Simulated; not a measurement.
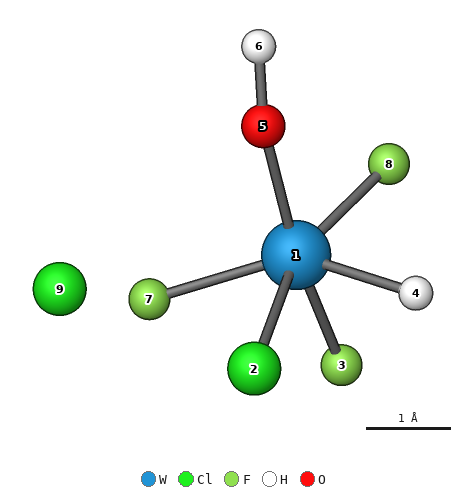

Figure 1. The structure as given in the input (ball-and-stick view, seen at a tilt; atoms are numbered from 1 in the order of the input). Sticks mark near contacts.

## WH₂Cl₂OF₃: molecular dynamics (part 1 of 5)

- system: WH₂Cl₂OF₃, multiplicity 2
- method: UKS PBE/def2-SVP

It belongs to a series of runs on one base structure; here: dynamics from the highest image of the converged band. Figures and captions count atoms from 1; the log counts them from 0 in places.

Input
```yaml
crystal:
  periodic: [false, false, false]
  atoms:
    - { symbol: W, position_ang: [0.047847, -0.083087, 0.195436] }
    - { symbol: Cl, position_ang: [0.649865, 0.879706, 2.297885] }
    - { symbol: F, position_ang: [1.723274, -0.168889, -0.626126] }
    - { symbol: H, position_ang: [0.284814, 1.6054, 0.056598] }
    - { symbol: O, position_ang: [-1.735291, -0.084003, 0.65275] }
    - { symbol: H, position_ang: [-2.699952, -0.159053, 0.549831] }
    - { symbol: F, position_ang: [0.58854, -1.645474, 1.098993] }
    - { symbol: F, position_ang: [-0.547637, -0.02261, -1.585821] }
    - { symbol: Cl, position_ang: [-0.67856, -0.578289, 4.074153] }
magnetization:
  spin_polarized: true
  initial_magnetization: 1
basis:
  gaussian: { orbitals: def2-SVP }
hamiltonian:
  xc: pbe
md:
  timestep: 0.5
  n_steps: 200
  ensemble: nve
  temperature: 100.0
  initial_velocities: maxwell_boltzmann
  seed: 7063
```

Command:
```bash
dft run input.yaml --threads 4 --pin off --max-ram 5120MiB --backend cpu --events-out ev --progress --plain --runs-dir out
```

The program's output
```
Engine: dft, aarch64-unknown-linux-gnu
Functional definition: PBE
  parameter kappa = 0.804
  parameter beta = 0.06672455060314922
  exchange = pbe_x(kappa = kappa, mu = beta*pi^2/3)
  correlation = pbe_c(beta = beta)
1400 factors; their error is unknown
mean field evaluation 1: about -37057.8323 eV, gradient 5.9e1 eV
mean field evaluation 2: about -36761.2000 eV, gradient 2.3e2 eV
mean field evaluation 4: about -37065.4820 eV, gradient 3.5e1 eV
mean field evaluation 8: about -37070.7624 eV, gradient 1.9e0 eV
mean field evaluation 16: about -37070.7013 eV, gradient 5.4e-2 eV
mean field evaluation 32: about -37064.6196 eV, gradient 2.2e1 eV
mean field evaluation 64: about -37066.9434 eV, gradient 6.7e0 eV
mean field evaluation 96: about -37069.5454 eV, gradient 4.0e0 eV
mean field -37070.70135728 eV, -1362.3231474563 hartree, gradient 2.5e-5 eV, S^2 0.751684; 8 other end points of the search recorded, 0 dependent functions left out
the calculation of the forces begins
reference -37070.70142658 eV, -1362.3231500027 hartree; 43, 42 occupied and 91, 92 virtual orbitals, 1400 factors
md step     0: t =     0.00 fs  T =   100.0 K  F+E_penalty+E_count = -37070.70135728 eV  E_kin = 0.090482 eV  conserved = -37070.61087528 eV  (266 SCF iters)
these checks for a lower state are left out or cut short: starts, cluster_reference, orbital_swaps, neighbouring_geometries, increment
1400 factors; their error is unknown
mean field -37070.69964269 eV, -1362.3230844461 hartree, gradient 1.6e-5 eV, S^2 0.751672; 0 other end points of the search recorded, 0 dependent functions left out
the calculation of the forces begins
reference -37070.69971196 eV, -1362.3230869918 hartree; 43, 42 occupied and 91, 92 virtual orbitals, 1400 factors
md step     1: t =     0.50 fs  T =    98.2 K  F+E_penalty+E_count = -37070.69964269 eV  E_kin = 0.088815 eV  conserved = -37070.61082750 eV  (41 SCF iters)
[... from here on the SCF iterations and repeated set-up lines of each step are left out, up to the last step ...]
md step     2: t =     1.00 fs  T =    93.4 K  F+E_penalty+E_count = -37070.69521708 eV  E_kin = 0.084501 eV  conserved = -37070.61071564 eV  (41 SCF iters)
md step     3: t =     1.50 fs  T =    87.6 K  F+E_penalty+E_count = -37070.68981957 eV  E_kin = 0.079227 eV  conserved = -37070.61059242 eV  (41 SCF iters)
md step     4: t =     2.00 fs  T =    82.8 K  F+E_penalty+E_count = -37070.68538421 eV  E_kin = 0.074878 eV  conserved = -37070.61050624 eV  (39 SCF iters)
md step     5: t =     2.50 fs  T =    80.4 K  F+E_penalty+E_count = -37070.68327408 eV  E_kin = 0.072788 eV  conserved = -37070.61048600 eV  (41 SCF iters)
md step     6: t =     3.00 fs  T =    81.0 K  F+E_penalty+E_count = -37070.68380960 eV  E_kin = 0.073273 eV  conserved = -37070.61053707 eV  (41 SCF iters)
md step     7: t =     3.50 fs  T =    83.5 K  F+E_penalty+E_count = -37070.68618341 eV  E_kin = 0.075543 eV  conserved = -37070.61063993 eV  (41 SCF iters)
md step     8: t =     4.00 fs  T =    86.2 K  F+E_penalty+E_count = -37070.68877743 eV  E_kin = 0.078024 eV  conserved = -37070.61075358 eV  (42 SCF iters)
md step     9: t =     4.50 fs  T =    87.3 K  F+E_penalty+E_count = -37070.68981994 eV  E_kin = 0.078994 eV  conserved = -37070.61082562 eV  (42 SCF iters)
md step    10: t =     5.00 fs  T =    85.5 K  F+E_penalty+E_count = -37070.68820466 eV  E_kin = 0.077391 eV  conserved = -37070.61081396 eV  (42 SCF iters)
md step    11: t =     5.50 fs  T =    81.1 K  F+E_penalty+E_count = -37070.68413081 eV  E_kin = 0.073417 eV  conserved = -37070.61071335 eV  (42 SCF iters)
md step    12: t =     6.00 fs  T =    75.8 K  F+E_penalty+E_count = -37070.67915340 eV  E_kin = 0.068581 eV  conserved = -37070.61057196 eV  (41 SCF iters)
md step    13: t =     6.50 fs  T =    71.8 K  F+E_penalty+E_count = -37070.67542854 eV  E_kin = 0.064956 eV  conserved = -37070.61047258 eV  (41 SCF iters)
md step    14: t =     7.00 fs  T =    70.7 K  F+E_penalty+E_count = -37070.67446220 eV  E_kin = 0.063983 eV  conserved = -37070.61047890 eV  (41 SCF iters)
md step    15: t =     7.50 fs  T =    72.5 K  F+E_penalty+E_count = -37070.67615599 eV  E_kin = 0.065568 eV  conserved = -37070.61058848 eV  (41 SCF iters)
md step    16: t =     8.00 fs  T =    75.3 K  F+E_penalty+E_count = -37070.67884468 eV  E_kin = 0.068111 eV  conserved = -37070.61073382 eV  (42 SCF iters)
md step    17: t =     8.50 fs  T =    76.8 K  F+E_penalty+E_count = -37070.68030363 eV  E_kin = 0.069471 eV  conserved = -37070.61083236 eV  (42 SCF iters)
md step    18: t =     9.00 fs  T =    75.3 K  F+E_penalty+E_count = -37070.67900084 eV  E_kin = 0.068163 eV  conserved = -37070.61083809 eV  (42 SCF iters)
md step    19: t =     9.50 fs  T =    70.8 K  F+E_penalty+E_count = -37070.67481999 eV  E_kin = 0.064062 eV  conserved = -37070.61075835 eV  (42 SCF iters)
md step    20: t =    10.00 fs  T =    64.5 K  F+E_penalty+E_count = -37070.66897835 eV  E_kin = 0.058342 eV  conserved = -37070.61063660 eV  (42 SCF iters)
md step    21: t =    10.50 fs  T =    58.4 K  F+E_penalty+E_count = -37070.66337040 eV  E_kin = 0.052845 eV  conserved = -37070.61052497 eV  (41 SCF iters)
md step    22: t =    11.00 fs  T =    54.5 K  F+E_penalty+E_count = -37070.65974981 eV  E_kin = 0.049286 eV  conserved = -37070.61046418 eV  (41 SCF iters)
md step    23: t =    11.50 fs  T =    53.7 K  F+E_penalty+E_count = -37070.65907597 eV  E_kin = 0.048602 eV  conserved = -37070.61047408 eV  (41 SCF iters)
md step    24: t =    12.00 fs  T =    56.0 K  F+E_penalty+E_count = -37070.66119417 eV  E_kin = 0.050644 eV  conserved = -37070.61055009 eV  (42 SCF iters)
md step    25: t =    12.50 fs  T =    59.9 K  F+E_penalty+E_count = -37070.66490732 eV  E_kin = 0.054243 eV  conserved = -37070.61066474 eV  (43 SCF iters)
md step    26: t =    13.00 fs  T =    63.7 K  F+E_penalty+E_count = -37070.66842227 eV  E_kin = 0.057650 eV  conserved = -37070.61077230 eV  (42 SCF iters)
md step    27: t =    13.50 fs  T =    65.5 K  F+E_penalty+E_count = -37070.67007831 eV  E_kin = 0.059256 eV  conserved = -37070.61082218 eV  (43 SCF iters)
md step    28: t =    14.00 fs  T =    64.5 K  F+E_penalty+E_count = -37070.66913210 eV  E_kin = 0.058350 eV  conserved = -37070.61078233 eV  (43 SCF iters)
md step    29: t =    14.50 fs  T =    61.4 K  F+E_penalty+E_count = -37070.66623013 eV  E_kin = 0.055566 eV  conserved = -37070.61066462 eV  (43 SCF iters)
md step    30: t =    15.00 fs  T =    58.2 K  F+E_penalty+E_count = -37070.66319704 eV  E_kin = 0.052666 eV  conserved = -37070.61053077 eV  (41 SCF iters)
md step    31: t =    15.50 fs  T =    57.0 K  F+E_penalty+E_count = -37070.66207687 eV  E_kin = 0.051614 eV  conserved = -37070.61046267 eV  (41 SCF iters)
md step    32: t =    16.00 fs  T =    59.0 K  F+E_penalty+E_count = -37070.66390361 eV  E_kin = 0.053398 eV  conserved = -37070.61050564 eV  (41 SCF iters)
md step    33: t =    16.50 fs  T =    63.4 K  F+E_penalty+E_count = -37070.66802183 eV  E_kin = 0.057387 eV  conserved = -37070.61063472 eV  (41 SCF iters)
md step    34: t =    17.00 fs  T =    68.2 K  F+E_penalty+E_count = -37070.67245660 eV  E_kin = 0.061684 eV  conserved = -37070.61077308 eV  (43 SCF iters)
md step    35: t =    17.50 fs  T =    71.0 K  F+E_penalty+E_count = -37070.67506312 eV  E_kin = 0.064216 eV  conserved = -37070.61084722 eV  (42 SCF iters)
md step    36: t =    18.00 fs  T =    70.5 K  F+E_penalty+E_count = -37070.67465990 eV  E_kin = 0.063832 eV  conserved = -37070.61082759 eV  (41 SCF iters)
md step    37: t =    18.50 fs  T =    67.2 K  F+E_penalty+E_count = -37070.67150953 eV  E_kin = 0.060776 eV  conserved = -37070.61073340 eV  (43 SCF iters)
md step    38: t =    19.00 fs  T =    62.4 K  F+E_penalty+E_count = -37070.66704466 eV  E_kin = 0.056433 eV  conserved = -37070.61061209 eV  (43 SCF iters)
md step    39: t =    19.50 fs  T =    58.2 K  F+E_penalty+E_count = -37070.66314401 eV  E_kin = 0.052631 eV  conserved = -37070.61051346 eV  (41 SCF iters)
md step    40: t =    20.00 fs  T =    56.2 K  F+E_penalty+E_count = -37070.66135156 eV  E_kin = 0.050879 eV  conserved = -37070.61047209 eV  (40 SCF iters)
md step    41: t =    20.50 fs  T =    57.3 K  F+E_penalty+E_count = -37070.66231592 eV  E_kin = 0.051814 eV  conserved = -37070.61050181 eV  (40 SCF iters)
md step    42: t =    21.00 fs  T =    60.8 K  F+E_penalty+E_count = -37070.66557325 eV  E_kin = 0.054982 eV  conserved = -37070.61059168 eV  (43 SCF iters)
md step    43: t =    21.50 fs  T =    65.2 K  F+E_penalty+E_count = -37070.66971686 eV  E_kin = 0.059007 eV  conserved = -37070.61070945 eV  (43 SCF iters)
md step    44: t =    22.00 fs  T =    68.6 K  F+E_penalty+E_count = -37070.67291854 eV  E_kin = 0.062111 eV  conserved = -37070.61080773 eV  (43 SCF iters)
md step    45: t =    22.50 fs  T =    69.5 K  F+E_penalty+E_count = -37070.67368439 eV  E_kin = 0.062846 eV  conserved = -37070.61083839 eV  (43 SCF iters)
md step    46: t =    23.00 fs  T =    67.2 K  F+E_penalty+E_count = -37070.67159077 eV  E_kin = 0.060813 eV  conserved = -37070.61077811 eV  (43 SCF iters)
md step    47: t =    23.50 fs  T =    63.0 K  F+E_penalty+E_count = -37070.66761596 eV  E_kin = 0.056965 eV  conserved = -37070.61065055 eV  (43 SCF iters)
md step    48: t =    24.00 fs  T =    58.8 K  F+E_penalty+E_count = -37070.66374731 eV  E_kin = 0.053222 eV  conserved = -37070.61052493 eV  (43 SCF iters)
md step    49: t =    24.50 fs  T =    56.8 K  F+E_penalty+E_count = -37070.66191631 eV  E_kin = 0.051439 eV  conserved = -37070.61047746 eV  (41 SCF iters)
md step    50: t =    25.00 fs  T =    57.8 K  F+E_penalty+E_count = -37070.66284726 eV  E_kin = 0.052309 eV  conserved = -37070.61053859 eV  (42 SCF iters)
md step    51: t =    25.50 fs  T =    60.7 K  F+E_penalty+E_count = -37070.66560309 eV  E_kin = 0.054934 eV  conserved = -37070.61066955 eV  (43 SCF iters)
md step    52: t =    26.00 fs  T =    63.4 K  F+E_penalty+E_count = -37070.66816467 eV  E_kin = 0.057373 eV  conserved = -37070.61079170 eV  (43 SCF iters)
md step    53: t =    26.50 fs  T =    63.9 K  F+E_penalty+E_count = -37070.66861698 eV  E_kin = 0.057776 eV  conserved = -37070.61084054 eV  (43 SCF iters)
md step    54: t =    27.00 fs  T =    61.2 K  F+E_penalty+E_count = -37070.66614844 eV  E_kin = 0.055349 eV  conserved = -37070.61079898 eV  (43 SCF iters)
md step    55: t =    27.50 fs  T =    56.0 K  F+E_penalty+E_count = -37070.66134527 eV  E_kin = 0.050651 eV  conserved = -37070.61069467 eV  (43 SCF iters)
md step    56: t =    28.00 fs  T =    50.0 K  F+E_penalty+E_count = -37070.65579283 eV  E_kin = 0.045217 eV  conserved = -37070.61057599 eV  (43 SCF iters)
md step    57: t =    28.50 fs  T =    45.1 K  F+E_penalty+E_count = -37070.65132819 eV  E_kin = 0.040839 eV  conserved = -37070.61048894 eV  (44 SCF iters)
md step    58: t =    29.00 fs  T =    42.9 K  F+E_penalty+E_count = -37070.64930955 eV  E_kin = 0.038846 eV  conserved = -37070.61046359 eV  (44 SCF iters)
md step    59: t =    29.50 fs  T =    43.8 K  F+E_penalty+E_count = -37070.65013495 eV  E_kin = 0.039627 eV  conserved = -37070.61050783 eV  (43 SCF iters)
md step    60: t =    30.00 fs  T =    47.0 K  F+E_penalty+E_count = -37070.65311314 eV  E_kin = 0.042507 eV  conserved = -37070.61060649 eV  (44 SCF iters)
md step    61: t =    30.50 fs  T =    50.8 K  F+E_penalty+E_count = -37070.65670660 eV  E_kin = 0.045982 eV  conserved = -37070.61072425 eV  (43 SCF iters)
md step    62: t =    31.00 fs  T =    53.4 K  F+E_penalty+E_count = -37070.65910281 eV  E_kin = 0.048290 eV  conserved = -37070.61081233 eV  (43 SCF iters)
md step    63: t =    31.50 fs  T =    53.2 K  F+E_penalty+E_count = -37070.65897988 eV  E_kin = 0.048154 eV  conserved = -37070.61082619 eV  (43 SCF iters)
md step    64: t =    32.00 fs  T =    50.2 K  F+E_penalty+E_count = -37070.65618479 eV  E_kin = 0.045435 eV  conserved = -37070.61075018 eV  (44 SCF iters)
md step    65: t =    32.50 fs  T =    45.7 K  F+E_penalty+E_count = -37070.65194368 eV  E_kin = 0.041326 eV  conserved = -37070.61061747 eV  (44 SCF iters)
md step    66: t =    33.00 fs  T =    41.8 K  F+E_penalty+E_count = -37070.64832811 eV  E_kin = 0.037827 eV  conserved = -37070.61050121 eV  (44 SCF iters)
md step    67: t =    33.50 fs  T =    40.5 K  F+E_penalty+E_count = -37070.64712791 eV  E_kin = 0.036655 eV  conserved = -37070.61047289 eV  (42 SCF iters)
md step    68: t =    34.00 fs  T =    42.2 K  F+E_penalty+E_count = -37070.64877795 eV  E_kin = 0.038227 eV  conserved = -37070.61055060 eV  (44 SCF iters)
md step    69: t =    34.50 fs  T =    45.8 K  F+E_penalty+E_count = -37070.65208829 eV  E_kin = 0.041403 eV  conserved = -37070.61068534 eV  (43 SCF iters)
md step    70: t =    35.00 fs  T =    48.8 K  F+E_penalty+E_count = -37070.65497756 eV  E_kin = 0.044180 eV  conserved = -37070.61079745 eV  (44 SCF iters)
md step    71: t =    35.50 fs  T =    49.6 K  F+E_penalty+E_count = -37070.65567843 eV  E_kin = 0.044849 eV  conserved = -37070.61082989 eV  (43 SCF iters)
md step    72: t =    36.00 fs  T =    47.4 K  F+E_penalty+E_count = -37070.65363070 eV  E_kin = 0.042856 eV  conserved = -37070.61077449 eV  (43 SCF iters)
md step    73: t =    36.50 fs  T =    43.1 K  F+E_penalty+E_count = -37070.64963737 eV  E_kin = 0.038973 eV  conserved = -37070.61066475 eV  (43 SCF iters)
md step    74: t =    37.00 fs  T =    38.5 K  F+E_penalty+E_count = -37070.64537228 eV  E_kin = 0.034822 eV  conserved = -37070.61055044 eV  (43 SCF iters)
md step    75: t =    37.50 fs  T =    35.5 K  F+E_penalty+E_count = -37070.64260826 eV  E_kin = 0.032133 eV  conserved = -37070.61047572 eV  (43 SCF iters)
md step    76: t =    38.00 fs  T =    35.4 K  F+E_penalty+E_count = -37070.64251445 eV  E_kin = 0.032048 eV  conserved = -37070.61046652 eV  (43 SCF iters)
md step    77: t =    38.50 fs  T =    38.4 K  F+E_penalty+E_count = -37070.64523461 eV  E_kin = 0.034708 eV  conserved = -37070.61052664 eV  (43 SCF iters)
md step    78: t =    39.00 fs  T =    43.3 K  F+E_penalty+E_count = -37070.64982843 eV  E_kin = 0.039193 eV  conserved = -37070.61063592 eV  (43 SCF iters)
md step    79: t =    39.50 fs  T =    48.4 K  F+E_penalty+E_count = -37070.65459099 eV  E_kin = 0.043836 eV  conserved = -37070.61075538 eV  (43 SCF iters)
md step    80: t =    40.00 fs  T =    51.8 K  F+E_penalty+E_count = -37070.65768632 eV  E_kin = 0.046852 eV  conserved = -37070.61083450 eV  (44 SCF iters)
md step    81: t =    40.50 fs  T =    52.1 K  F+E_penalty+E_count = -37070.65793734 eV  E_kin = 0.047106 eV  conserved = -37070.61083105 eV  (41 SCF iters)
md step    82: t =    41.00 fs  T =    49.4 K  F+E_penalty+E_count = -37070.65545895 eV  E_kin = 0.044721 eV  conserved = -37070.61073747 eV  (42 SCF iters)
md step    83: t =    41.50 fs  T =    45.5 K  F+E_penalty+E_count = -37070.65174270 eV  E_kin = 0.041146 eV  conserved = -37070.61059671 eV  (42 SCF iters)
md step    84: t =    42.00 fs  T =    42.5 K  F+E_penalty+E_count = -37070.64897322 eV  E_kin = 0.038486 eV  conserved = -37070.61048756 eV  (42 SCF iters)
md step    85: t =    42.50 fs  T =    42.4 K  F+E_penalty+E_count = -37070.64882639 eV  E_kin = 0.038350 eV  conserved = -37070.61047619 eV  (43 SCF iters)
md step    86: t =    43.00 fs  T =    45.2 K  F+E_penalty+E_count = -37070.65147671 eV  E_kin = 0.040908 eV  conserved = -37070.61056846 eV  (44 SCF iters)
md step    87: t =    43.50 fs  T =    49.5 K  F+E_penalty+E_count = -37070.65551268 eV  E_kin = 0.044808 eV  conserved = -37070.61070494 eV  (44 SCF iters)
md step    88: t =    44.00 fs  T =    53.1 K  F+E_penalty+E_count = -37070.65882124 eV  E_kin = 0.048015 eV  conserved = -37070.61080618 eV  (43 SCF iters)
md step    89: t =    44.50 fs  T =    54.1 K  F+E_penalty+E_count = -37070.65979824 eV  E_kin = 0.048975 eV  conserved = -37070.61082283 eV  (43 SCF iters)
md step    90: t =    45.00 fs  T =    52.4 K  F+E_penalty+E_count = -37070.65812627 eV  E_kin = 0.047370 eV  conserved = -37070.61075595 eV  (43 SCF iters)
md step    91: t =    45.50 fs  T =    48.8 K  F+E_penalty+E_count = -37070.65479057 eV  E_kin = 0.044146 eV  conserved = -37070.61064443 eV  (43 SCF iters)
md step    92: t =    46.00 fs  T =    45.3 K  F+E_penalty+E_count = -37070.65150209 eV  E_kin = 0.040964 eV  conserved = -37070.61053790 eV  (43 SCF iters)
md step    93: t =    46.50 fs  T =    43.6 K  F+E_penalty+E_count = -37070.64991723 eV  E_kin = 0.039440 eV  conserved = -37070.61047741 eV  (43 SCF iters)
md step    94: t =    47.00 fs  T =    44.8 K  F+E_penalty+E_count = -37070.65097997 eV  E_kin = 0.040495 eV  conserved = -37070.61048509 eV  (43 SCF iters)
md step    95: t =    47.50 fs  T =    48.6 K  F+E_penalty+E_count = -37070.65456900 eV  E_kin = 0.044009 eV  conserved = -37070.61055959 eV  (42 SCF iters)
md step    96: t =    48.00 fs  T =    54.0 K  F+E_penalty+E_count = -37070.65952013 eV  E_kin = 0.048844 eV  conserved = -37070.61067623 eV  (43 SCF iters)
md step    97: t =    48.50 fs  T =    58.8 K  F+E_penalty+E_count = -37070.66402204 eV  E_kin = 0.053231 eV  conserved = -37070.61079147 eV  (42 SCF iters)
md step    98: t =    49.00 fs  T =    61.3 K  F+E_penalty+E_count = -37070.66631039 eV  E_kin = 0.055456 eV  conserved = -37070.61085467 eV  (41 SCF iters)
md step    99: t =    49.50 fs  T =    60.4 K  F+E_penalty+E_count = -37070.66546192 eV  E_kin = 0.054633 eV  conserved = -37070.61082850 eV  (41 SCF iters)
md step   100: t =    50.00 fs  T =    56.6 K  F+E_penalty+E_count = -37070.66194565 eV  E_kin = 0.051230 eV  conserved = -37070.61071611 eV  (40 SCF iters)
md step   101: t =    50.50 fs  T =    51.9 K  F+E_penalty+E_count = -37070.65753921 eV  E_kin = 0.046967 eV  conserved = -37070.61057242 eV  (41 SCF iters)
md step   102: t =    51.00 fs  T =    48.6 K  F+E_penalty+E_count = -37070.65446924 eV  E_kin = 0.043990 eV  conserved = -37070.61047958 eV  (40 SCF iters)
md step   103: t =    51.50 fs  T =    48.3 K  F+E_penalty+E_count = -37070.65416252 eV  E_kin = 0.043669 eV  conserved = -37070.61049386 eV  (40 SCF iters)
md step   104: t =    52.00 fs  T =    50.6 K  F+E_penalty+E_count = -37070.65640395 eV  E_kin = 0.045801 eV  conserved = -37070.61060345 eV  (40 SCF iters)
md step   105: t =    52.50 fs  T =    53.9 K  F+E_penalty+E_count = -37070.65950992 eV  E_kin = 0.048771 eV  conserved = -37070.61073862 eV  (42 SCF iters)
md step   106: t =    53.00 fs  T =    55.9 K  F+E_penalty+E_count = -37070.66137930 eV  E_kin = 0.050558 eV  conserved = -37070.61082176 eV  (42 SCF iters)
md step   107: t =    53.50 fs  T =    55.1 K  F+E_penalty+E_count = -37070.66067736 eV  E_kin = 0.049862 eV  conserved = -37070.61081533 eV  (41 SCF iters)
md step   108: t =    54.00 fs  T =    51.6 K  F+E_penalty+E_count = -37070.65744072 eV  E_kin = 0.046708 eV  conserved = -37070.61073241 eV  (42 SCF iters)
md step   109: t =    54.50 fs  T =    46.7 K  F+E_penalty+E_count = -37070.65290994 eV  E_kin = 0.042293 eV  conserved = -37070.61061725 eV  (41 SCF iters)
md step   110: t =    55.00 fs  T =    42.4 K  F+E_penalty+E_count = -37070.64885444 eV  E_kin = 0.038334 eV  conserved = -37070.61052001 eV  (42 SCF iters)
md step   111: t =    55.50 fs  T =    40.1 K  F+E_penalty+E_count = -37070.64678738 eV  E_kin = 0.036310 eV  conserved = -37070.61047753 eV  (41 SCF iters)
md step   112: t =    56.00 fs  T =    40.7 K  F+E_penalty+E_count = -37070.64737369 eV  E_kin = 0.036869 eV  conserved = -37070.61050514 eV  (42 SCF iters)
```

The PBE/def2-SVP dynamics run behind this (9 atoms in its input) needed 10 min (wall time) on 4 threads of Arm Neoverse V2, with a peak memory of 0.31 GiB. The host was shared, and the program was a development build.
